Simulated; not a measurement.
# Phonons of LiBr

LiBr (space group F4̄3m, No. 216); a = 5.808 Å. Frequencies computed with PBEsol by linear response on a 4 × 4 × 4 mesh of wavevectors (a plane-wave cutoff of 420 eV and 8 × 8 × 8 k-points), at the computed lattice constants. Acoustic and optical branches have colours of their own. The density of states is smoothed a little.

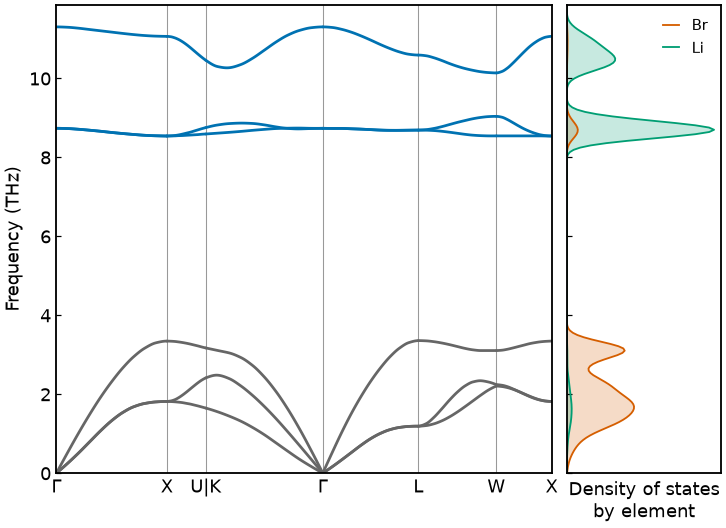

Six branches are drawn, three for each of the two atoms of the primitive cell. The top of the dispersion is 11.31 THz, reached at Γ. Between 3.36 and 8.54 THz there are no modes; this gap parts the acoustic from the optical branches. Br has most of the kinetic energy under the gap (about 95 %), Li over it (about 95 %). Along Γ–X, for example, the two lowest branches coincide: they are the transverse acoustic pair, which reaches 1.82 THz at X. Close to Γ the long-range electric field of the longitudinal optical vibrations matters: towards X the highest mode starts at 11.31 THz, while without that field no zone-centre mode would lie above 8.74 THz.

The structure was drawn up for calculations; no measured crystal of this kind stands behind it.

Cost of the run (DFPT phonons, PBEsol, LiBr, 2 atoms, k-mesh 8×8×8, cutoff 420 eV, q-mesh 4×4×4): 38 s of wall time on 4 threads of Arm Neoverse V2, shared host.
